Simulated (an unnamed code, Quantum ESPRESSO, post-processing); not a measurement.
# Thickness dependence of honeycomb GeSe, part 7 of 7

Aim: screening, gap and ionisation potential of honeycomb GeSe against the number of layers.

Quantum ESPRESSO 7.5; plane-wave DFT, PBE, SG15 norm-conserving pseudopotentials; geometry by the unnamed code with PAW datasets.

So far. Step 14 (Bands along a path, 2 layers: no field): Along this path the valence top lies between K and Γ and the conduction bottom between Γ and M. Step 20 (Potential by pp.x, 3 layers): The slope in the vacuum is 0.100 eV/Å for an applied 0.10 V/Å, as it should be.

## Step 21: Bands along a path, 3 layers: no field

n3.f0.bands.in

```
&control
  prefix = 'n3.f0.bands'
  outdir = './out'
  pseudo_dir = './pseudo'
  calculation = 'bands'
  tefield = .true.
  dipfield = .true.
/
&system
  ibrav = 0
  nat = 6
  ntyp = 2
  ecutwfc = 60
  ecutrho = 240
  occupations = 'smearing'
  smearing = 'fd'
  degauss = 0.004
  edir = 3
  emaxpos = 0.97
  eopreg = 0.04
  eamp = 0.0
  nbnd = 34
/
&electrons
  conv_thr = 1e-07
  mixing_beta = 0.4
  electron_maxstep = 120
  mixing_mode = 'local-TF'
/
ATOMIC_SPECIES
  Se  78.9710  Se_ONCV_PBE-1.2.upf
  Ge  72.6300  Ge_ONCV_PBE-1.2.upf
CELL_PARAMETERS angstrom
  3.62672124216513 -0.00000000000000 0.00000000000000
  -1.81336062108257 3.14083272815966 0.00000000000000
  0.00000000000000 0.00000000000000 27.95000000000000
ATOMIC_POSITIONS crystal
  Se  0.666666666667 0.333333333333 0.286209145173
  Ge  0.333333333333 0.666666666667 0.338263280411
  Se  0.333333333333 0.666666666667 0.473933722799
  Ge  0.666666666667 0.333333333333 0.526052094612
  Se  0.666666666667 0.333333333333 0.661687971111
  Ge  0.333333333333 0.666666666667 0.713853785895
K_POINTS crystal_b
4
  0.0000000000 0.0000000000 0.0000000000 12
  0.5000000000 0.0000000000 0.0000000000 12
  0.3333333333 0.3333333333 0.0000000000 12
  0.0000000000 0.0000000000 0.0000000000 1
```

Started as:

```
$ cp -r out/n3.f0.save out/n3.f0.bands.save
$ cp out/n3.f0.xml out/n3.f0.bands.xml
$ OMP_NUM_THREADS=1 mpirun -n 4 pw.x -nk 4 -in n3.f0.bands.in > n3.f0.bands.out
```

Log:

```text
[banner, memory and clock lines left out]
Program PWSCF v.7.5 starts

          URL

     Presently no symmetry can be used with electric field

     Atomic positions and unit cell read from directory:
     ./out/n3.f0.bands.save/

     G-vector sticks info

     bravais-lattice index     =            0
     lattice parameter (alat)  =       6.8535  a.u.
     unit-cell volume          =    2148.5101 (a.u.)^3
     number of atoms/cell      =            6
     number of atomic types    =            2
     number of electrons       =        60.00
     number of Kohn-Sham states=           34
     kinetic-energy cutoff     =      60.0000  Ry
     charge density cutoff     =     240.0000  Ry
     Exchange-correlation= PBE
                           (   1   4   3   4   0   0   0)

     celldm(1)=   6.853510  celldm(2)=   0.000000  celldm(3)=   0.000000
     celldm(4)=   0.000000  celldm(5)=   0.000000  celldm(6)=   0.000000

     crystal axes: (cart. coord. in units of alat)
               a(1) = (   1.000000  -0.000000   0.000000 )
               a(2) = (  -0.500000   0.866025   0.000000 )
               a(3) = (   0.000000   0.000000   7.706685 )

     reciprocal axes: (cart. coord. in units 2 pi/alat)
               b(1) = (  1.000000  0.577350 -0.000000 )
               b(2) = (  0.000000  1.154701 -0.000000 )
               b(3) = ( -0.000000 -0.000000  0.129757 )

     PseudoPot. # 1 for Se read from file:
     ./pseudo/Se_ONCV_PBE-1.2.upf
     Pseudo is Norm-conserving, Zval =  6.0
     Generated using ONCVPSP code by D. R. Hamann
     Using radial grid of  602 points,  6 beta functions with:
                l(1) =   0
                l(2) =   0
                l(3) =   1
                l(4) =   1
                l(5) =   2
                l(6) =   2

     PseudoPot. # 2 for Ge read from file:
     ./pseudo/Ge_ONCV_PBE-1.2.upf
     Pseudo is Norm-conserving, Zval = 14.0
     Generated using ONCVPSP code by D. R. Hamann
     Using radial grid of  602 points,  6 beta functions with:
                l(1) =   0
                l(2) =   0
                l(3) =   1
                l(4) =   1
                l(5) =   2
                l(6) =   2

     atomic species   valence    mass     pseudopotential
     Se                6.00    78.97100     Se( 1.00)
     Ge               14.00    72.63000     Ge( 1.00)

     No symmetry found

   Cartesian axes

     site n.     atom                  positions (alat units)
         1        Se     tau(   1) = (   0.5000000   0.2886751   2.2057239  )
         2        Ge     tau(   2) = (  -0.0000000   0.5773503   2.6068887  )
         3        Se     tau(   3) = (  -0.0000000   0.5773503   3.6524581  )
         4        Ge     tau(   4) = (   0.5000000   0.2886751   4.0541180  )
         5        Se     tau(   5) = (   0.5000000   0.2886751   5.0994211  )
         6        Ge     tau(   6) = (  -0.0000000   0.5773503   5.5014466  )

     number of k points=    37  Fermi-Dirac smearing, width (Ry)=  0.0040
                       cart. coord. in units 2pi/alat
        k(    1) = (   0.0000000   0.0000000   0.0000000), wk =   0.0540541
        k(    2) = (   0.0416667   0.0240563   0.0000000), wk =   0.0540541
        k(    3) = (   0.0833333   0.0481125   0.0000000), wk =   0.0540541
        k(    4) = (   0.1250000   0.0721688   0.0000000), wk =   0.0540541
        k(    5) = (   0.1666667   0.0962250   0.0000000), wk =   0.0540541
        k(    6) = (   0.2083333   0.1202813   0.0000000), wk =   0.0540541
        k(    7) = (   0.2500000   0.1443376   0.0000000), wk =   0.0540541
        k(    8) = (   0.2916667   0.1683938   0.0000000), wk =   0.0540541
        k(    9) = (   0.3333333   0.1924501   0.0000000), wk =   0.0540541
        k(   10) = (   0.3750000   0.2165064   0.0000000), wk =   0.0540541
        k(   11) = (   0.4166667   0.2405626   0.0000000), wk =   0.0540541
        k(   12) = (   0.4583333   0.2646189   0.0000000), wk =   0.0540541
        k(   13) = (   0.5000000   0.2886751   0.0000000), wk =   0.0540541
        k(   14) = (   0.4861111   0.3127314   0.0000000), wk =   0.0540541
        k(   15) = (   0.4722222   0.3367877   0.0000000), wk =   0.0540541
        k(   16) = (   0.4583333   0.3608439   0.0000000), wk =   0.0540541
        k(   17) = (   0.4444444   0.3849002   0.0000000), wk =   0.0540541
        k(   18) = (   0.4305556   0.4089564   0.0000000), wk =   0.0540541
        k(   19) = (   0.4166667   0.4330127   0.0000000), wk =   0.0540541
        k(   20) = (   0.4027778   0.4570690   0.0000000), wk =   0.0540541
        k(   21) = (   0.3888889   0.4811252   0.0000000), wk =   0.0540541
        k(   22) = (   0.3750000   0.5051815   0.0000000), wk =   0.0540541
        k(   23) = (   0.3611111   0.5292377   0.0000000), wk =   0.0540541
        k(   24) = (   0.3472222   0.5532940   0.0000000), wk =   0.0540541
        k(   25) = (   0.3333333   0.5773503   0.0000000), wk =   0.0540541
        k(   26) = (   0.3055556   0.5292377   0.0000000), wk =   0.0540541
        k(   27) = (   0.2777778   0.4811252   0.0000000), wk =   0.0540541
        k(   28) = (   0.2500000   0.4330127   0.0000000), wk =   0.0540541
        k(   29) = (   0.2222222   0.3849002   0.0000000), wk =   0.0540541
        k(   30) = (   0.1944444   0.3367877   0.0000000), wk =   0.0540541
        k(   31) = (   0.1666667   0.2886751   0.0000000), wk =   0.0540541
        k(   32) = (   0.1388889   0.2405626   0.0000000), wk =   0.0540541
        k(   33) = (   0.1111111   0.1924501   0.0000000), wk =   0.0540541
        k(   34) = (   0.0833333   0.1443376   0.0000000), wk =   0.0540541
        k(   35) = (   0.0555556   0.0962250   0.0000000), wk =   0.0540541
        k(   36) = (   0.0277778   0.0481125   0.0000000), wk =   0.0540541
        k(   37) = (   0.0000000   0.0000000   0.0000000), wk =   0.0540541

     Dense  grid:   134721 G-vectors     FFT dimensions: (  36,  36, 270)

     The potential is recalculated from file :
     ./out/n3.f0.bands.save/charge-density

     Adding external electric field

     Computed dipole along edir(3) :
        Dipole                0.1513 Ry au,          0.3845 Debye
        Dipole field          0.0009 Ry au,

        Potential amp.       -0.0897 Ry
        Total length         50.7051 bohr

     Starting wfcs are random

     Band Structure Calculation
     Davidson diagonalization with overlap

     ethr =  1.67E-10,  avg # of iterations = 61.5

     End of band structure calculation

          k = 0.0000 0.0000 0.0000 ( 16961 PWs)   bands (ev):

   -24.0209 -24.0209 -23.9322 -23.9322 -23.9071 -23.5984 -23.5984 -23.5133
   -23.5133 -23.4893 -23.1670 -23.1670 -23.0792 -23.0792 -23.0541 -13.7748
[...]
-24.0240 -24.0065 -23.9431 -23.9352 -23.8978 -23.6016 -23.5840 -23.5241
   -23.5163 -23.4800 -23.1702 -23.1526 -23.0901 -23.0823 -23.0447 -12.2097
   -11.7862 -11.3386  -7.5897  -7.1782  -6.7411  -3.3824  -2.9476  -2.4636
    -2.3210  -1.9009  -1.4311  -1.3495  -0.8554  -0.3406   2.4343   2.8318
     3.3185   3.7680

          k = 0.4306 0.4090 0.0000 ( 16804 PWs)   bands (ev):

   -24.0233 -24.0071 -23.9428 -23.9356 -23.8977 -23.6008 -23.5846 -23.5239
   -23.5167 -23.4799 -23.1694 -23.1532 -23.0899 -23.0826 -23.0447 -12.1829
   -11.7595 -11.3118  -7.5760  -7.1645  -6.7278  -3.4282  -3.0037  -2.5331
    -2.4656  -2.0428  -1.5622  -1.3228  -0.8315  -0.3226   2.4592   2.9054
     3.3867   3.9786

          k = 0.4167 0.4330 0.0000 ( 16828 PWs)   bands (ev):

   -24.0224 -24.0078 -23.9426 -23.9360 -23.8976 -23.5999 -23.5853 -23.5236
   -23.5171 -23.4798 -23.1685 -23.1539 -23.0896 -23.0831 -23.0446 -12.1528
   -11.7292 -11.2815  -7.5624  -7.1511  -6.7147  -3.5111  -3.0934  -2.6339
    -2.5663  -2.1389  -1.6433  -1.3004  -0.8130  -0.3108   2.4302   2.9085
     3.4036   3.9980

          k = 0.4028 0.4571 0.0000 ( 16844 PWs)   bands (ev):

   -24.0215 -24.0085 -23.9423 -23.9365 -23.8975 -23.5990 -23.5860 -23.5234
   -23.5176 -23.4798 -23.1676 -23.1546 -23.0894 -23.0835 -23.0445 -12.1208
   -11.6972 -11.2493  -7.5506  -7.1395  -6.7035  -3.6262  -3.2098  -2.7583
    -2.6155  -2.1846  -1.6747  -1.2834  -0.8008  -0.3064   2.3599   2.8508
     3.3638   3.9478

          k = 0.3889 0.4811 0.0000 ( 16834 PWs)   bands (ev):

   -24.0205 -24.0093 -23.9420 -23.9369 -23.8974 -23.5981 -23.5868 -23.5231
   -23.5180 -23.4797 -23.1667 -23.1554 -23.0891 -23.0840 -23.0444 -12.0889
   -11.6652 -11.2173  -7.5421  -7.1312  -6.6955  -3.7531  -3.3360  -2.8889
    -2.6221  -2.1902  -1.6708  -1.2730  -0.7961  -0.3109   2.2661   2.7611
     3.2858   3.9343

          k = 0.3750 0.5052 0.0000 ( 16840 PWs)   bands (ev):

   -24.0196 -24.0100 -23.9417 -23.9374 -23.8973 -23.5972 -23.5875 -23.5228
   -23.5185 -23.4796 -23.1658 -23.1561 -23.0888 -23.0844 -23.0443 -12.0594
   -11.6357 -11.1876  -7.5376  -7.1269  -6.6916  -3.8704  -3.4525  -3.0074
    -2.6016  -2.1721  -1.6476  -1.2697  -0.7989  -0.3243   2.1694   2.6661
     3.1978   3.9542

          k = 0.3611 0.5292 0.0000 ( 16840 PWs)   bands (ev):

   -24.0189 -24.0106 -23.9415 -23.9377 -23.8973 -23.5965 -23.5881 -23.5225
   -23.5189 -23.4795 -23.1651 -23.1567 -23.0885 -23.0848 -23.0442 -12.0349
   -11.6111 -11.1630  -7.5371  -7.1265  -6.6916  -3.9625  -3.5442  -3.0999
    -2.5699  -2.1453  -1.6182  -1.2728  -0.8074  -0.3443   2.0877   2.5860
     3.1220   3.9973

          k = 0.3472 0.5533 0.0000 ( 16858 PWs)   bands (ev):

   -24.0184 -24.0110 -23.9413 -23.9380 -23.8972 -23.5960 -23.5885 -23.5224
   -23.5191 -23.4795 -23.1646 -23.1571 -23.0884 -23.0851 -23.0442 -12.0181
   -11.5944 -11.1461  -7.5391  -7.1286  -6.6939  -4.0205  -3.6020  -3.1580
    -2.5410  -2.1221  -1.5937  -1.2790  -0.8174  -0.3645   2.0338   2.5335
     3.0721   4.0480

          k = 0.3333 0.5774 0.0000 ( 16836 PWs)   bands (ev):

   -24.0182 -24.0112 -23.9412 -23.9381 -23.8972 -23.5958 -23.5886 -23.5223
   -23.5192 -23.4794 -23.1644 -23.1573 -23.0883 -23.0852 -23.0442 -12.0119
   -11.5882 -11.1399  -7.5406  -7.1301  -6.6955  -4.0402  -3.6217  -3.1777
    -2.5286  -2.1125  -1.5836  -1.2827  -0.8224  -0.3740   2.0151   2.5154
     3.0550   4.0757

          k = 0.3056 0.5292 0.0000 ( 16830 PWs)   bands (ev):

   -24.0188 -24.0108 -23.9414 -23.9378 -23.8973 -23.5964 -23.5882 -23.5225
   -23.5189 -23.4795 -23.1649 -23.1568 -23.0885 -23.0849 -23.0443 -12.0412
   -11.6175 -11.1693  -7.5258  -7.1152  -6.6802  -3.9634  -3.5450  -3.1010
    -2.5927  -2.1632  -1.6354  -1.2535  -0.7861  -0.3179   2.0888   2.5852
     3.1192   3.9424

          k = 0.2778 0.4811 0.0000 ( 16826 PWs)   bands (ev):

   -24.0199 -24.0101 -23.9416 -23.9371 -23.8976 -23.5975 -23.5876 -23.5227
   -23.5182 -23.4798 -23.1660 -23.1562 -23.0887 -23.0842 -23.0446 -12.1358
   -11.7123 -11.2645  -7.4610  -7.0501  -6.6139  -3.7477  -3.3295  -2.8856
    -2.7696  -2.3191  -1.7923  -1.1437  -0.6543  -0.1519   2.2896   2.7661
     3.2674   3.7189

          k = 0.2500 0.4330 0.0000 ( 16852 PWs)   bands (ev):

   -24.0210 -24.0098 -23.9415 -23.9363 -23.8982 -23.5985 -23.5873 -23.5226
   -23.5174 -23.4804 -23.1671 -23.1559 -23.0886 -23.0834 -23.0452 -12.2944
   -11.8712 -11.4239  -7.3324  -6.9210  -6.4824  -3.4218  -3.0101  -2.9767
    -2.5637  -2.5198  -2.0003  -0.9738  -0.4566   0.0740   2.5634   2.9533
     3.3481   3.6919

          k = 0.2222 0.3849 0.0000 ( 16861 PWs)   bands (ev):

   -24.0218 -24.0101 -23.9410 -23.9355 -23.8990 -23.5993 -23.5875 -23.5221
   -23.5166 -23.4813 -23.1679 -23.1562 -23.0881 -23.0826 -23.0460 -12.5015
   -12.0786 -11.6319  -7.1550  -6.7425  -6.2999  -3.1578  -3.0107  -2.6983
    -2.5921  -2.1878  -2.1418  -0.8044  -0.2516   0.3086   2.7634   3.0223
     3.4839   3.7786

          k = 0.1944 0.3368 0.0000 ( 16869 PWs)   bands (ev):

   -24.0223 -24.0110 -23.9401 -23.9347 -23.9001 -23.5998 -23.5884 -23.5212
   -23.5158 -23.4824 -23.1684 -23.1571 -23.0872 -23.0818 -23.0471 -12.7349
   -12.3124 -11.8662  -6.9681  -6.5529  -6.1039  -3.2169  -2.7646  -2.5503
    -2.2583  -2.1317  -1.6888  -0.6862  -0.0852   0.5148   2.7446   3.1587
     3.5977   3.9493

          k = 0.1667 0.2887 0.0000 ( 16887 PWs)   bands (ev):

   -24.0224 -24.0124 -23.9389 -23.9341 -23.9014 -23.5999 -23.5899 -23.5200
   -23.5152 -23.4837 -23.1685 -23.1585 -23.0859 -23.0811 -23.0484 -12.9728
   -12.5506 -12.1048  -6.8194  -6.3981  -5.9394  -3.1181  -2.6754  -2.1817
    -2.0637  -1.6454  -1.2023  -0.6439   0.0148   0.6678   2.7472   3.2218
     3.6874   4.1527

          k = 0.1389 0.2406 0.0000 ( 16901 PWs)   bands (ev):

   -24.0223 -24.0142 -23.9374 -23.9335 -23.9028 -23.5998 -23.5917 -23.5185
   -23.5146 -23.4851 -23.1684 -23.1603 -23.0845 -23.0806 -23.0498 -13.1973
   -12.7753 -12.3300  -6.7394  -6.3084  -5.8378  -2.8381  -2.4049  -1.9222
    -1.5843  -1.1661  -0.7250  -0.6675   0.0440   0.7575   2.8284   3.2925
     3.7583   4.2441

          k = 0.1111 0.1925 0.0000 ( 16923 PWs)   bands (ev):

   -24.0220 -24.0162 -23.9358 -23.9330 -23.9042 -23.5995 -23.5936 -23.5169
   -23.5141 -23.4864 -23.1681 -23.1623 -23.0829 -23.0801 -23.0512 -13.3953
   -12.9735 -12.5284  -6.7248  -6.2831  -5.8008  -2.3944  -1.9681  -1.4910
    -1.1487  -0.7596  -0.7054  -0.2859   0.0209   0.7892   2.9618   3.3990
     3.8442   4.1929

          k = 0.0833 0.1443 0.0000 ( 16923 PWs)   bands (ev):

   -24.0216 -24.0180 -23.9344 -23.9326 -23.9053 -23.5991 -23.5955 -23.5155
   -23.5137 -23.4876 -23.1677 -23.1641 -23.0815 -23.0797 -23.0523 -13.5572
   -13.1356 -12.6908  -6.7498  -6.2992  -5.8074  -1.8403  -1.4168  -0.9360
    -0.8191  -0.7734  -0.3674  -0.0301   0.0776   0.7800   3.0345   3.4790
     3.9179   4.1367

          k = 0.0556 0.0962 0.0000 ( 16981 PWs)   bands (ev):

   -24.0212 -24.0195 -23.9332 -23.9324 -23.9063 -23.5987 -23.5970 -23.5143
   -23.5135 -23.4885 -23.1673 -23.1656 -23.0803 -23.0794 -23.0533 -13.6768
   -13.2553 -12.8106  -6.7867  -6.3300  -5.8317  -1.2938  -0.8914  -0.7414
    -0.5294  -0.3328  -0.1101  -0.0557   0.3340   0.7493   2.8434   3.4159
     3.8654   4.1541

          k = 0.0278 0.0481 0.0000 ( 16993 PWs)   bands (ev):

   -24.0210 -24.0205 -23.9324 -23.9322 -23.9069 -23.5985 -23.5980 -23.5135
   -23.5133 -23.4891 -23.1671 -23.1667 -23.0795 -23.0793 -23.0539 -13.7501
   -13.3286 -12.8841  -6.8161  -6.3559  -5.8539  -1.0829  -0.5479  -0.3785
    -0.3502  -0.0387   0.0425   0.2458   0.4859   0.7040   2.4832   3.1229
     3.5991   4.2967

          k = 0.0000 0.0000 0.0000 ( 16961 PWs)   bands (ev):

   -24.0209 -24.0209 -23.9322 -23.9322 -23.9071 -23.5984 -23.5984 -23.5133
   -23.5133 -23.4893 -23.1670 -23.1670 -23.0792 -23.0792 -23.0541 -13.7748
   -13.3533 -12.9088  -6.8270  -6.3657  -5.8625  -1.0698  -0.3289  -0.3289
    -0.2636   0.0921   0.0921   0.5356   0.5356   0.6305   2.2871   2.9459
     3.4305   4.3835

     XML data file, pseudopotentials, collected wavefunctions

```

Numbers from this step:

* dipole along the normal: 0.08005 e·Å
* valence top, on the run's zero: 0.7892 eV
* conduction bottom, on the run's zero: 1.824 eV
* gap by band count: 1.034 eV

Band numbers count within the set of bands kept for display. The electronic bands at the labelled points (eV, zero at the highest filled level of the SCF mesh; v1 is the highest filled band, c1 the lowest empty one):

| point | v4 | v3 | v2 | v1 | c1 | c2 | c3 | c4 |
| --- | --- | --- | --- | --- | --- | --- | --- | --- |
| Γ | -0.69 | -0.24 | -0.24 | -0.15 | 1.51 | 2.17 | 2.65 | 3.60 |
| M | -2.16 | -1.75 | -1.72 | -1.21 | 1.33 | 1.71 | 2.20 | 2.55 |
| K | -2.36 | -2.06 | -1.60 | -1.15 | 1.24 | 1.74 | 2.27 | 3.30 |
| Γ | -0.69 | -0.24 | -0.24 | -0.15 | 1.51 | 2.17 | 2.65 | 3.60 |

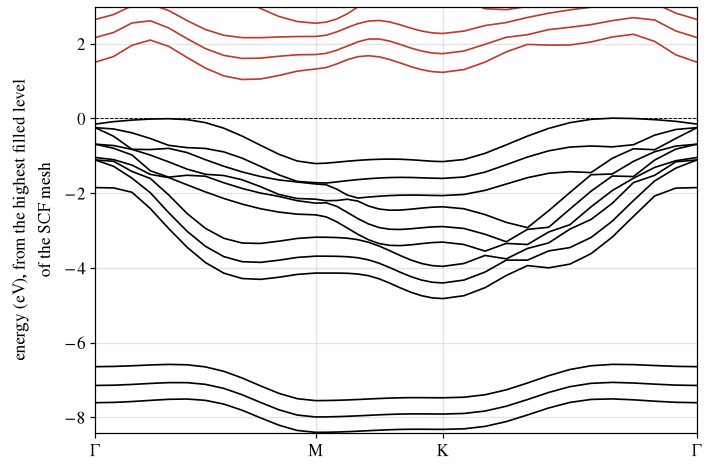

Electronic bands along the path; lines of filled and empty bands in two colours.

Along this path the valence top lies between K and Γ and the conduction bottom between Γ and M.

## Step 22: Polarisability from the dipole between 0 and 0.1 V/A, 3 layers

Read from the output:

| Item | Value |
| --- | --- |
| polarisability a cell | 11.20 Å³ |
| sheet polarisability 4πα/A | 12.36 Å |

Change of the potential energy, second field less first against z:

| z (Å) | change of the potential energy, second field less first (eV) |
| --- | --- |
| 0 | -0.401 |
| 2 | -0.590 |
| 4 | -0.391 |
| 6 | -0.197 |
| 8 | -0.109 |
| 10 | -0.105 |
| 12 | -0.0239 |
| 14 | -6.7e-5 |
| 16 | 0.0200 |
| 18 | 0.105 |
| 20 | 0.108 |
| 22 | 0.184 |
| 24 | 0.374 |
| 26 | 0.574 |

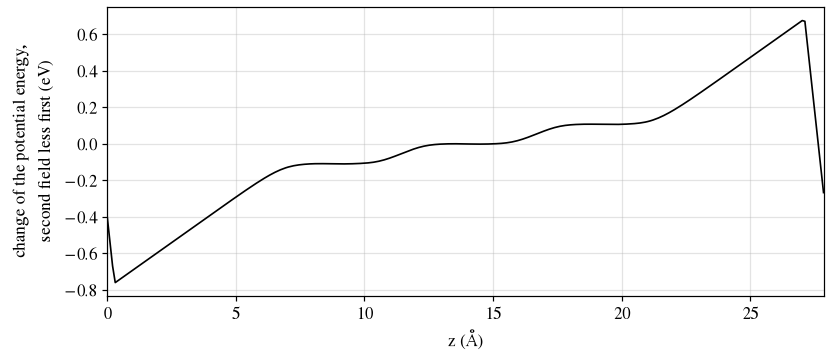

Change of the potential energy, second field less first against z.

## Step 23: The series side by side

All levels:

| level | sheet polarisability (Å) | gap without a field (eV) | vacuum over the valence top of the mesh (eV) |
| --- | --- | --- | --- |
| 1 layer | 3.979 | 2.287 | 5.595 |
| 2 layers | 8.186 | 1.545 | 4.984 |
| 3 layers | 12.36 | 1.034 | 4.487 |

## Step 24: The arithmetic

From 2 to 3 layers, over the growth of the distance between the outermost mean planes: (12.360 − 8.186) Å / 5.232 Å = 0.798 = 1 − 1/ε, so ε = 4.9.

## Step 25: Results

```yaml
4pi_alpha_a_of_1_layer: 3.98 Å
gap_along_the_path_1_layer: 2.29 eV
kohn_sham_ionisation_potential_1_layer: 5.58 eV
4pi_alpha_a_of_2_layers: 8.19 Å
gap_along_the_path_2_layers: 1.55 eV
kohn_sham_ionisation_potential_2_layers: 4.97 eV
4pi_alpha_a_of_3_layers: 12.36 Å
gap_along_the_path_3_layers: 1.03 eV
kohn_sham_ionisation_potential_3_layers: 4.48 eV
```

**Reading.** The sheet polarisability 4πα/A grows as 3.98, 8.19 and 12.36 Å for 1, 2 and 3 layers (PBE, SG15 norm-conserving). The last layer adds 5.23 Å between the outermost mean planes and 4.17 Å of 4πα/A; 1 − 1/ε = 0.798 gives ε = 4.9 along the normal for the stacked crystal at this spacing. The gap runs 2.29, 1.55 and 1.03 eV, falling with each layer: the layers are polar, and their steps add up and stagger the bands. The single layer was relaxed under plain PBE (a = 3.670 Å), the stacks with a dispersion correction (a = 3.629 Å for two layers), so the first step mixes stacking with a strain of -1.1 %. The nearest atoms of neighbouring layers lie 3.79 Å apart. One stacking was chosen. The ions are clamped in the field. Semilocal gaps are too small and shrink less with thickness than quasiparticle gaps, which also feel the screening by neighbours. Spin-orbit coupling is left out; depending on the atoms that carry the levels of interest, it can split and shift them by tens to hundreds of meV.

[Logs are printed without paths, hosts, clocks, repeated set-up lines and the standing remarks that a program may print on its own settings, such as how far it seeks lower states.]

[Hosts, paths, dates, database ids (printed as entryN), source tags and the programs' standing remarks are cut or masked in the printed files.]

[Maps of the electrostatic potential energy from the unnamed code leave out the sawtooth potential of an applied field or a dipole correction, so their vacuum need not be flat; planar profiles and work functions include it.]
